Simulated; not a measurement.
## C$_{10}$H$_{4}$Cl: molecular dynamics (part 1 of 4)

System: C$_{10}$H$_{4}$Cl (slab, 30 atoms in the cell).
Method: DFT PBE, scalar-relativistic, plane waves, PAW, PAW set soft_1, no spin polarisation.

The input holds or restrains some coordinates. It belongs to a series of runs on one base structure; here: dynamics from the start.

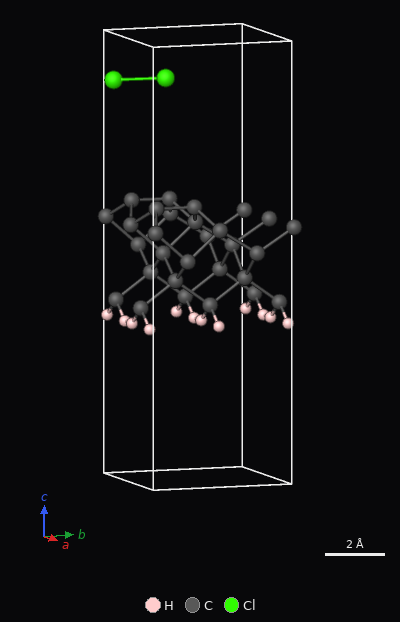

**Figure 1.** The input geometry (ball-and-stick view of the cell of the calculation, with the vacuum cut short, seen slightly off an axis). An atom can appear more than once, as a periodic image. Near neighbours in the periodic cell (some may lie outside the picture): H has 1 C at 1.10 Å and 1 H at 0.73 Å; C has 2 C at 1.55 Å and 2 H at 1.10 Å; C has 4 C at 1.50 to 1.61 Å; C has 3 C at 1.38 to 1.52 Å; Cl has 1 Cl at 2.02 Å.

### Input file
```yaml
accuracy: low
crystal:
  lattice:
    - [5.048742, 0.0, 0.0]
    - [0.0, 5.048742, 0.0]
    - [0.0, 0.0, 17.1647]
  atoms:
    - { symbol: H, position: [0.4277868, 0.0, 0.0582591] }
    - { symbol: H, position: [0.0722132, 0.0, 0.0582591] }
    - { symbol: H, position: [0.9277868, 0.0, 0.0582591] }
    - { symbol: H, position: [0.5722132, 0.0, 0.0582591] }
    - { symbol: H, position: [0.4277868, 0.5, 0.0582591] }
    - { symbol: H, position: [0.0722132, 0.5, 0.0582591] }
    - { symbol: H, position: [0.9277868, 0.5, 0.0582591] }
    - { symbol: H, position: [0.5722132, 0.5, 0.0582591] }
    - { symbol: C, position: [0.25, 0.0, 0.0952362] }
    - { symbol: C, position: [0.75, 0.0, 0.0952362] }
    - { symbol: C, position: [0.25, 0.5, 0.0952362] }
    - { symbol: C, position: [0.75, 0.5, 0.0952362] }
    - { symbol: C, position: [0.25, 0.25, 0.1472324] }
    - { symbol: C, position: [0.75, 0.25, 0.1472324] }
    - { symbol: C, position: [0.25, 0.75, 0.1472324] }
    - { symbol: C, position: [0.75, 0.75, 0.1472324] }
    - { symbol: C, position: [3.236e-05, 0.25002386, 0.19412221] }
    - { symbol: C, position: [0.49993208, 0.25002879, 0.19413629] }
    - { symbol: C, position: [-2.051e-05, 0.75002885, 0.20523109] }
    - { symbol: C, position: [0.49994123, 0.75002046, 0.20522481] }
    - { symbol: C, position: [-7.907e-05, 0.01695615, 0.25415468] }
    - { symbol: C, position: [0.50001327, 0.01692807, 0.25416589] }
    - { symbol: C, position: [-3.821e-05, 0.48279438, 0.25417804] }
    - { symbol: C, position: [0.4999796, 0.48277867, 0.25417839] }
    - { symbol: C, position: [0.24997656, 0.11277577, 0.29405618] }
    - { symbol: C, position: [0.74997832, 0.11291735, 0.29372759] }
    - { symbol: C, position: [0.24994265, 0.38673587, 0.29379883] }
    - { symbol: C, position: [0.74996421, 0.38705093, 0.29396907] }
    - { symbol: Cl, position: [0.11247438, 0.03202501, 0.53248784] }
    - { symbol: Cl, position: [0.40483521, 0.30335283, 0.54314778] }
basis:
  ecutwfc: 420.0
kpoints:
  mp_grid: { grid: [2, 2, 1] }
hamiltonian:
  xc: pbe
  pseudopotentials: { kind: paw, paw: { folder: soft_1 } }
scf:
  occupations: { method: fermi_dirac, width: 0.05 }
  lower_state_search: "off"
md:
  timestep: 0.5
  n_steps: 140
  ensemble: nve
  temperature: 1800.0
  initial_velocities: maxwell_boltzmann
  seed: 298651
  constraints: [{ sites: [0, 1, 2, 3, 4, 5, 6, 7, 8, 9, 10, 11, 12, 13, 14, 15] }]
```

Run as:
```bash
dft run input.yaml --threads 1 --pin off --max-ram 3072MiB --backend cpu --events-out ev --progress --plain --runs-dir out
```

### Log
```
Warning: md: disabling space-group detection — thermal motion breaks the input geometry's symmetry, so no spatial operation reduces the k-mesh or symmetrises the density; time reversal is kept, so that k and −k are solved as one point where they differ and the mesh holds both, and exact exchange and, on two spinor components, a DFT+U term hold to it where the run has them: on two components no moment then forms, and a state that bears one, which a typed moment (crystal.atoms[].spin; refused beside efield: under a hybrid functional) reaches, can lie lower, under hf by electronvolts; crystal.symmetry.detect: false (a key that needs symmetry detection or time reversal refuses this as the deck is read) with time_reversal: false beside it drops time reversal too
Engine: dft, aarch64-unknown-linux-gnu
Pseudopotentials: kind: paw
Pseudopotential: H, paw, valence charge 1, recommended cutoff 420 eV (normal), [file]
Pseudopotential: C, paw, valence charge 4, recommended cutoff 420 eV (normal), [file]
Pseudopotential: Cl, paw, valence charge 7, recommended cutoff 420 eV (normal), [file]
Functional definition: PBE
  parameter kappa = 0.804
  parameter beta = 0.06672455060314922
  exchange = pbe_x(kappa = kappa, mu = beta*pi^2/3)
  correlation = pbe_c(beta = beta)
Crystal: 30 atoms, lattice volume = 437.525 Å³
Basis set: ecut = 420 eV, 8557 PW (Γ), exchange–correlation on 72×72×240 points (8 copies of the dense FFT grid, shifted against one another)
Bands: 81, of which v1, the nominal top of the filled ones, is band 51 counted from 1 (50 counted from 0)
Symmetry: 1 space group operations
k-points: 4
Non-local potential: H, projectors of the file, l = 0: 2, l = 1: 1
Non-local potential: C, projectors of the file, l = 0: 2, l = 1: 2, l = 2: 1
Non-local potential: Cl, projectors of the file, l = 0: 2, l = 1: 2, l = 2: 1
PAW form: soft (Blöchl's): semilocal exchange-correlation on the pseudo side does not see the compensation charge
PAW one-centre angular grid: H, 110 points (default); XC on 64 Gauss nodes
PAW one-centre angular grid: C, 110 points (default); XC on 64 Gauss nodes
PAW one-centre angular grid: Cl, 110 points (default); XC on 64 Gauss nodes
Initial wavefunctions: pseudopotential atomic-orbital guess
Functional: x = pbe(κ = 0.804, μ = 0.2195149727645171), c = pbe(β = 0.06672455060314922)
SCF iter   1: F=—  HF=-7294.482024 eV  |F-HF|=—  |Δ(HF+E_count)|=         —  Δρ=9.01e-2  dr2=3.37e1  ethr=3.10e-3  ⟨swp⟩=7.8  Hψ=1718  notcnv=0  defer=60
preconditioner: auto → LDOS  [insulator: Δε(μ)=0.128 eV  Ē_g=15.953 eV  σ=0.050 eV  W_gap=0.56  n_scr=74 (ndim 8)  ℏωp=17.9 eV  f_vac=0.456  D(μ)=3.98/eV (n_scr^D=10)  ε∞_Penn≈2.3  β→1.0]
SCF iter   2: F=—  HF=-7286.719748 eV  |F-HF|=—  |Δ(HF+E_count)|=    7.76e0  Δρ=4.68e-2  dr2=1.36e1  ethr=3.10e-3  ⟨swp⟩=4.8  Hψ=824  notcnv=0  defer=87
SCF iter   3: F=—  HF=-7282.765477 eV  |F-HF|=—  |Δ(HF+E_count)|=    3.95e0  Δρ=1.97e-2  dr2=9.05e0  ethr=3.10e-3  ⟨swp⟩=3.8  Hψ=743  notcnv=0  defer=82
SCF iter   4: F=—  HF=-7282.378165 eV  |F-HF|=—  |Δ(HF+E_count)|=   3.87e-1  Δρ=7.14e-3  dr2=3.55e-1  ethr=3.10e-3  ⟨swp⟩=2.0  Hψ=458  notcnv=0  defer=90
SCF iter   5: F=—  HF=-7282.349246 eV  |F-HF|=—  |Δ(HF+E_count)|=   2.89e-2  Δρ=3.72e-3  dr2=1.66e-1  ethr=3.48e-4  ⟨swp⟩=3.5  Hψ=554  notcnv=0  defer=85
SCF iter   6: F=—  HF=-7282.313723 eV  |F-HF|=—  |Δ(HF+E_count)|=   3.55e-2  Δρ=1.81e-3  dr2=1.07e-1  ethr=1.62e-4  ⟨swp⟩=3.0  Hψ=418  notcnv=0  defer=85
SCF iter   7: F=—  HF=-7282.301006 eV  |F-HF|=—  |Δ(HF+E_count)|=   1.27e-2  Δρ=1.38e-3  dr2=5.92e-2  ethr=1.04e-4  ⟨swp⟩=2.0  Hψ=397  notcnv=0  defer=87
SCF iter   8: F=—  HF=-7282.291954 eV  |F-HF|=—  |Δ(HF+E_count)|=   9.05e-3  Δρ=1.13e-3  dr2=4.30e-2  ethr=5.80e-5  ⟨swp⟩=2.0  Hψ=252  notcnv=0  defer=87
SCF iter   9: F=—  HF=-7282.283618 eV  |F-HF|=—  |Δ(HF+E_count)|=   8.34e-3  Δρ=9.02e-4  dr2=1.96e-2  ethr=4.21e-5  ⟨swp⟩=2.0  Hψ=385  notcnv=0  defer=87
SCF iter  10: F=—  HF=-7282.280738 eV  |F-HF|=—  |Δ(HF+E_count)|=   2.88e-3  Δρ=4.62e-4  dr2=1.86e-3  ethr=1.92e-5  ⟨swp⟩=2.0  Hψ=284  notcnv=0  defer=87
SCF iter  11: F=—  HF=-7282.280521 eV  |F-HF|=—  |Δ(HF+E_count)|=   2.17e-4  Δρ=1.44e-4  dr2=3.58e-4  ethr=1.82e-6  ⟨swp⟩=2.0  Hψ=350  notcnv=0  defer=87
SCF iter  12: F=—  HF=-7282.280512 eV  |F-HF|=—  |Δ(HF+E_count)|=   8.30e-6  Δρ=7.89e-5  dr2=1.42e-4  ethr=3.51e-7  ⟨swp⟩=2.0  Hψ=281  notcnv=0  defer=87
SCF iter  13: F=—  HF=-7282.280512 eV  |F-HF|=—  |Δ(HF+E_count)|=   6.33e-7  Δρ=2.96e-5  dr2=1.20e-5  ethr=1.39e-7  ⟨swp⟩=1.0  Hψ=237  notcnv=0  defer=87
SCF iter  14: F=—  HF=-7282.280587 eV  |F-HF|=—  |Δ(HF+E_count)|=   7.55e-5  Δρ=1.32e-5  dr2=4.34e-6  ethr=1.18e-8  ⟨swp⟩=2.0  Hψ=384  notcnv=0  defer=87
SCF iter  15: F=—  HF=-7282.280587 eV  |F-HF|=—  |Δ(HF+E_count)|=   7.46e-8  Δρ=6.16e-6  dr2=4.06e-7  ethr=4.26e-9  ⟨swp⟩=1.8  Hψ=241  notcnv=0  defer=87
SCF iter  16: F=—  HF=-7282.280587 eV  |F-HF|=—  |Δ(HF+E_count)|=   6.77e-8  Δρ=5.58e-6  dr2=6.30e-7  ethr=3.98e-10  ⟨swp⟩=1.8  Hψ=279  notcnv=0  defer=87
SCF iter  17: F=—  HF=-7282.280587 eV  |F-HF|=—  |Δ(HF+E_count)|=   2.22e-8  Δρ=3.90e-6  dr2=2.99e-7  ethr=3.98e-10  ⟨swp⟩=1.0  Hψ=237  notcnv=0  defer=87
SCF iter  18: F=—  HF=-7282.280587 eV  |F-HF|=—  |Δ(HF+E_count)|=   6.79e-9  Δρ=1.44e-6  dr2=3.75e-8  ethr=2.93e-10  ⟨swp⟩=1.0  Hψ=237  notcnv=0  defer=87
SCF iter  19: F=-7282.280587 eV  HF=-7282.280587 eV  |F-HF|=6.78e-10  |Δ(HF+E_count)|=   3.77e-9  Δρ=3.36e-7  dr2=1.53e-9  ethr=2.94e-11  ⟨swp⟩=4.2  Hψ=842  notcnv=0
SCF 1 converged in 19 iterations: F = -7282.280587 eV  dr2 = 1.53e-9
  greatest PAW one-centre occupation: 0.911 electrons in one spin orbital (limit 2), on the Cl atom at site 28 (counted from 0), in its partial waves of l = 0
md step     0: t =     0.00 fs  T =  1800.0 K  F+E_penalty+E_count = -7282.28058708 eV  E_kin = 3.257352 eV  conserved = -7279.02323510 eV  (19 SCF iters)
Initial density: handed on by an earlier stage of this run
Initial wavefunctions: those handed on with the density
iter 1 solved again at ethr=1.25e-5 eV; its pass at ethr=3.10e-3 eV (dr2=1.28e-2 eV) is discarded
SCF iter   1: F=—  HF=-7282.259135 eV  |F-HF|=—  |Δ(HF+E_count)|=         —  Δρ=1.66e-3  dr2=1.30e-2  ethr=1.25e-5  ⟨swp⟩=6.2  Hψ=1748  notcnv=0
preconditioner: auto → LDOS  [insulator: Δε(μ)=0.249 eV  Ē_g=14.799 eV  σ=0.050 eV  W_gap=0.84  n_scr=74 (ndim 8)  ℏωp=17.9 eV  f_vac=0.488  D(μ)=1.96/eV (n_scr^D=4)  ε∞_Penn≈2.5  β→1.0]
SCF iter   2: F=—  HF=-7282.264187 eV  |F-HF|=—  |Δ(HF+E_count)|=   5.05e-3  Δρ=2.40e-3  dr2=4.43e-2  ethr=1.25e-5  ⟨swp⟩=3.0  Hψ=699  notcnv=0  defer=16  recentre
SCF iter   3: F=—  HF=-7282.257343 eV  |F-HF|=—  |Δ(HF+E_count)|=   6.84e-3  Δρ=1.02e-3  dr2=6.65e-3  ethr=1.25e-5  ⟨swp⟩=2.2  Hψ=570  notcnv=0  defer=16
SCF iter   4: F=—  HF=-7282.256356 eV  |F-HF|=—  |Δ(HF+E_count)|=   9.86e-4  Δρ=1.61e-4  dr2=1.46e-4  ethr=6.52e-6  ⟨swp⟩=2.0  Hψ=386  notcnv=0  defer=16
SCF iter   5: F=—  HF=-7282.256352 eV  |F-HF|=—  |Δ(HF+E_count)|=   3.83e-6  Δρ=4.24e-5  dr2=1.42e-5  ethr=1.43e-7  ⟨swp⟩=2.0  Hψ=436  notcnv=0  defer=16
SCF iter   6: F=—  HF=-7282.256439 eV  |F-HF|=—  |Δ(HF+E_count)|=   8.63e-5  Δρ=1.95e-5  dr2=2.51e-6  ethr=1.39e-8  ⟨swp⟩=2.0  Hψ=429  notcnv=0  defer=16
SCF iter   7: F=—  HF=-7282.256439 eV  |F-HF|=—  |Δ(HF+E_count)|=   1.16e-7  Δρ=1.01e-5  dr2=6.23e-7  ethr=2.46e-9  ⟨swp⟩=2.0  Hψ=447  notcnv=0  defer=16
[...]
md step     1: t =     0.50 fs  T =  1786.7 K  F+E_penalty+E_count = -7282.25643851 eV  E_kin = 3.233227 eV  conserved = -7279.02321193 eV  (9 SCF iters)
[... from here on the SCF iterations and repeated set-up lines of each step are left out, up to the last step ...]
md step     2: t =     1.00 fs  T =  1747.6 K  F+E_penalty+E_count = -7282.18561916 eV  E_kin = 3.162571 eV  conserved = -7279.02304777 eV  (9 SCF iters)
md step     3: t =     1.50 fs  T =  1684.4 K  F+E_penalty+E_count = -7282.07088800 eV  E_kin = 3.048142 eV  conserved = -7279.02274605 eV  (9 SCF iters)
md step     4: t =     2.00 fs  T =  1599.7 K  F+E_penalty+E_count = -7281.91717636 eV  E_kin = 2.894859 eV  conserved = -7279.02231709 eV  (9 SCF iters)
md step     5: t =     2.50 fs  T =  1497.3 K  F+E_penalty+E_count = -7281.73141202 eV  E_kin = 2.709631 eV  conserved = -7279.02178053 eV  (4 SCF iters)
md step     6: t =     3.00 fs  T =  1382.1 K  F+E_penalty+E_count = -7281.52219489 eV  E_kin = 2.501028 eV  conserved = -7279.02116654 eV  (3 SCF iters)
md step     7: t =     3.50 fs  T =  1259.3 K  F+E_penalty+E_count = -7281.29932272 eV  E_kin = 2.278810 eV  conserved = -7279.02051261 eV  (4 SCF iters)
md step     8: t =     4.00 fs  T =  1134.7 K  F+E_penalty+E_count = -7281.07318637 eV  E_kin = 2.053325 eV  conserved = -7279.01986160 eV  (3 SCF iters)
md step     9: t =     4.50 fs  T =  1013.9 K  F+E_penalty+E_count = -7280.85408104 eV  E_kin = 1.834821 eV  conserved = -7279.01926027 eV  (3 SCF iters)
md step    10: t =     5.00 fs  T =   902.3 K  F+E_penalty+E_count = -7280.65150408 eV  E_kin = 1.632754 eV  conserved = -7279.01875024 eV  (9 SCF iters)
md step    11: t =     5.50 fs  T =   804.1 K  F+E_penalty+E_count = -7280.47352459 eV  E_kin = 1.455163 eV  conserved = -7279.01836134 eV  (4 SCF iters)
md step    12: t =     6.00 fs  T =   722.9 K  F+E_penalty+E_count = -7280.32630768 eV  E_kin = 1.308198 eV  conserved = -7279.01810979 eV  (3 SCF iters)
md step    13: t =     6.50 fs  T =   660.8 K  F+E_penalty+E_count = -7280.21384928 eV  E_kin = 1.195852 eV  conserved = -7279.01799729 eV  (3 SCF iters)
md step    14: t =     7.00 fs  T =   618.9 K  F+E_penalty+E_count = -7280.13793929 eV  E_kin = 1.119926 eV  conserved = -7279.01801332 eV  (3 SCF iters)
md step    15: t =     7.50 fs  T =   596.9 K  F+E_penalty+E_count = -7280.09832682 eV  E_kin = 1.080189 eV  conserved = -7279.01813759 eV  (3 SCF iters)
md step    16: t =     8.00 fs  T =   593.9 K  F+E_penalty+E_count = -7280.09302846 eV  E_kin = 1.074684 eV  conserved = -7279.01834425 eV  (3 SCF iters)
md step    17: t =     8.50 fs  T =   607.9 K  F+E_penalty+E_count = -7280.11870801 eV  E_kin = 1.100100 eV  conserved = -7279.01860812 eV  (3 SCF iters)
md step    18: t =     9.00 fs  T =   636.7 K  F+E_penalty+E_count = -7280.17106323 eV  E_kin = 1.152155 eV  conserved = -7279.01890827 eV  (3 SCF iters)
md step    19: t =     9.50 fs  T =   677.5 K  F+E_penalty+E_count = -7280.24517503 eV  E_kin = 1.225948 eV  conserved = -7279.01922711 eV  (3 SCF iters)
md step    20: t =    10.00 fs  T =   727.4 K  F+E_penalty+E_count = -7280.33579777 eV  E_kin = 1.316247 eV  conserved = -7279.01955102 eV  (9 SCF iters)
md step    21: t =    10.50 fs  T =   783.4 K  F+E_penalty+E_count = -7280.43759141 eV  E_kin = 1.417722 eV  conserved = -7279.01986930 eV  (4 SCF iters)
md step    22: t =    11.00 fs  T =   842.8 K  F+E_penalty+E_count = -7280.54530614 eV  E_kin = 1.525134 eV  conserved = -7279.02017227 eV  (3 SCF iters)
md step    23: t =    11.50 fs  T =   902.7 K  F+E_penalty+E_count = -7280.65393434 eV  E_kin = 1.633482 eV  conserved = -7279.02045215 eV  (3 SCF iters)
md step    24: t =    12.00 fs  T =   960.5 K  F+E_penalty+E_count = -7280.75884091 eV  E_kin = 1.738138 eV  conserved = -7279.02070308 eV  (3 SCF iters)
md step    25: t =    12.50 fs  T =  1014.0 K  F+E_penalty+E_count = -7280.85587917 eV  E_kin = 1.834960 eV  conserved = -7279.02091961 eV  (3 SCF iters)
md step    26: t =    13.00 fs  T =  1061.2 K  F+E_penalty+E_count = -7280.94149336 eV  E_kin = 1.920398 eV  conserved = -7279.02109510 eV  (3 SCF iters)
md step    27: t =    13.50 fs  T =  1100.5 K  F+E_penalty+E_count = -7281.01280548 eV  E_kin = 1.991581 eV  conserved = -7279.02122492 eV  (3 SCF iters)
md step    28: t =    14.00 fs  T =  1130.8 K  F+E_penalty+E_count = -7281.06768276 eV  E_kin = 2.046376 eV  conserved = -7279.02130634 eV  (2 SCF iters)
md step    29: t =    14.50 fs  T =  1151.3 K  F+E_penalty+E_count = -7281.10478224 eV  E_kin = 2.083444 eV  conserved = -7279.02133845 eV  (3 SCF iters)
md step    30: t =    15.00 fs  T =  1161.7 K  F+E_penalty+E_count = -7281.12356973 eV  E_kin = 2.102247 eV  conserved = -7279.02132239 eV  (9 SCF iters)
md step    31: t =    15.50 fs  T =  1162.1 K  F+E_penalty+E_count = -7281.12431186 eV  E_kin = 2.103052 eV  conserved = -7279.02125955 eV  (4 SCF iters)
md step    32: t =    16.00 fs  T =  1153.2 K  F+E_penalty+E_count = -7281.10804112 eV  E_kin = 2.086888 eV  conserved = -7279.02115326 eV  (3 SCF iters)
md step    33: t =    16.50 fs  T =  1135.9 K  F+E_penalty+E_count = -7281.07649509 eV  E_kin = 2.055487 eV  conserved = -7279.02100835 eV  (4 SCF iters)
md step    34: t =    17.00 fs  T =  1111.4 K  F+E_penalty+E_count = -7281.03203103 eV  E_kin = 2.011200 eV  conserved = -7279.02083144 eV  (3 SCF iters)
md step    35: t =    17.50 fs  T =  1081.4 K  F+E_penalty+E_count = -7280.97751772 eV  E_kin = 1.956887 eV  conserved = -7279.02063092 eV  (3 SCF iters)
md step    36: t =    18.00 fs  T =  1047.6 K  F+E_penalty+E_count = -7280.91620733 eV  E_kin = 1.895792 eV  conserved = -7279.02041521 eV  (3 SCF iters)
md step    37: t =    18.50 fs  T =  1012.0 K  F+E_penalty+E_count = -7280.85159021 eV  E_kin = 1.831396 eV  conserved = -7279.02019392 eV  (3 SCF iters)
md step    38: t =    19.00 fs  T =   976.6 K  F+E_penalty+E_count = -7280.78723643 eV  E_kin = 1.767259 eV  conserved = -7279.01997741 eV  (2 SCF iters)
md step    39: t =    19.50 fs  T =   943.2 K  F+E_penalty+E_count = -7280.72662911 eV  E_kin = 1.706853 eV  conserved = -7279.01977652 eV  (3 SCF iters)
md step    40: t =    20.00 fs  T =   913.7 K  F+E_penalty+E_count = -7280.67299563 eV  E_kin = 1.653394 eV  conserved = -7279.01960182 eV  (9 SCF iters)
md step    41: t =    20.50 fs  T =   889.5 K  F+E_penalty+E_count = -7280.62914418 eV  E_kin = 1.609681 eV  conserved = -7279.01946274 eV  (3 SCF iters)
md step    42: t =    21.00 fs  T =   872.0 K  F+E_penalty+E_count = -7280.59731478 eV  E_kin = 1.577947 eV  conserved = -7279.01936736 eV  (2 SCF iters)
md step    43: t =    21.50 fs  T =   861.9 K  F+E_penalty+E_count = -7280.57905392 eV  E_kin = 1.559732 eV  conserved = -7279.01932151 eV  (4 SCF iters)
md step    44: t =    22.00 fs  T =   859.7 K  F+E_penalty+E_count = -7280.57512337 eV  E_kin = 1.555795 eV  conserved = -7279.01932859 eV  (3 SCF iters)
md step    45: t =    22.50 fs  T =   865.4 K  F+E_penalty+E_count = -7280.58545247 eV  E_kin = 1.566064 eV  conserved = -7279.01938874 eV  (3 SCF iters)
md step    46: t =    23.00 fs  T =   878.4 K  F+E_penalty+E_count = -7280.60914226 eV  E_kin = 1.589644 eV  conserved = -7279.01949785 eV  (3 SCF iters)
md step    47: t =    23.50 fs  T =   897.9 K  F+E_penalty+E_count = -7280.64452793 eV  E_kin = 1.624880 eV  conserved = -7279.01964796 eV  (3 SCF iters)
md step    48: t =    24.00 fs  T =   922.5 K  F+E_penalty+E_count = -7280.68930254 eV  E_kin = 1.669474 eV  conserved = -7279.01982816 eV  (3 SCF iters)
md step    49: t =    24.50 fs  T =   950.8 K  F+E_penalty+E_count = -7280.74069890 eV  E_kin = 1.720675 eV  conserved = -7279.02002355 eV  (3 SCF iters)
md step    50: t =    25.00 fs  T =   981.1 K  F+E_penalty+E_count = -7280.79572065 eV  E_kin = 1.775504 eV  conserved = -7279.02021683 eV  (9 SCF iters)
md step    51: t =    25.50 fs  T =  1011.8 K  F+E_penalty+E_count = -7280.85140382 eV  E_kin = 1.831013 eV  conserved = -7279.02039106 eV  (4 SCF iters)
md step    52: t =    26.00 fs  T =  1041.4 K  F+E_penalty+E_count = -7280.90508321 eV  E_kin = 1.884553 eV  conserved = -7279.02053025 eV  (3 SCF iters)
md step    53: t =    26.50 fs  T =  1068.7 K  F+E_penalty+E_count = -7280.95463027 eV  E_kin = 1.934008 eV  conserved = -7279.02062237 eV  (3 SCF iters)
md step    54: t =    27.00 fs  T =  1093.0 K  F+E_penalty+E_count = -7280.99862638 eV  E_kin = 1.977964 eV  conserved = -7279.02066287 eV  (3 SCF iters)
md step    55: t =    27.50 fs  T =  1113.9 K  F+E_penalty+E_count = -7281.03643957 eV  E_kin = 2.015785 eV  conserved = -7279.02065480 eV  (3 SCF iters)
md step    56: t =    28.00 fs  T =  1131.5 K  F+E_penalty+E_count = -7281.06818496 eV  E_kin = 2.047577 eV  conserved = -7279.02060804 eV  (3 SCF iters)
md step    57: t =    28.50 fs  T =  1146.1 K  F+E_penalty+E_count = -7281.09456786 eV  E_kin = 2.074030 eV  conserved = -7279.02053811 eV  (3 SCF iters)
md step    58: t =    29.00 fs  T =  1158.3 K  F+E_penalty+E_count = -7281.11663367 eV  E_kin = 2.096169 eV  conserved = -7279.02046423 eV  (3 SCF iters)
md step    59: t =    29.50 fs  T =  1168.8 K  F+E_penalty+E_count = -7281.13547257 eV  E_kin = 2.115067 eV  conserved = -7279.02040549 eV  (3 SCF iters)
md step    60: t =    30.00 fs  T =  1177.9 K  F+E_penalty+E_count = -7281.15193989 eV  E_kin = 2.131564 eV  conserved = -7279.02037540 eV  (9 SCF iters)
md step    61: t =    30.50 fs  T =  1185.9 K  F+E_penalty+E_count = -7281.16645291 eV  E_kin = 2.146073 eV  conserved = -7279.02037951 eV  (3 SCF iters)
md step    62: t =    31.00 fs  T =  1192.8 K  F+E_penalty+E_count = -7281.17890553 eV  E_kin = 2.158491 eV  conserved = -7279.02041461 eV  (3 SCF iters)
md step    63: t =    31.50 fs  T =  1198.2 K  F+E_penalty+E_count = -7281.18871323 eV  E_kin = 2.168243 eV  conserved = -7279.02047019 eV  (3 SCF iters)
md step    64: t =    32.00 fs  T =  1201.6 K  F+E_penalty+E_count = -7281.19496689 eV  E_kin = 2.174434 eV  conserved = -7279.02053253 eV  (3 SCF iters)
md step    65: t =    32.50 fs  T =  1202.5 K  F+E_penalty+E_count = -7281.19664985 eV  E_kin = 2.176063 eV  conserved = -7279.02058698 eV  (3 SCF iters)
```

Run time: a run of the PBE dynamics calculation behind this (30 atoms in its input) took 8.2 min of wall time on one thread of Arm Neoverse V2, with a peak memory of 0.67 GiB. The host was shared with other jobs. The program was a development build.
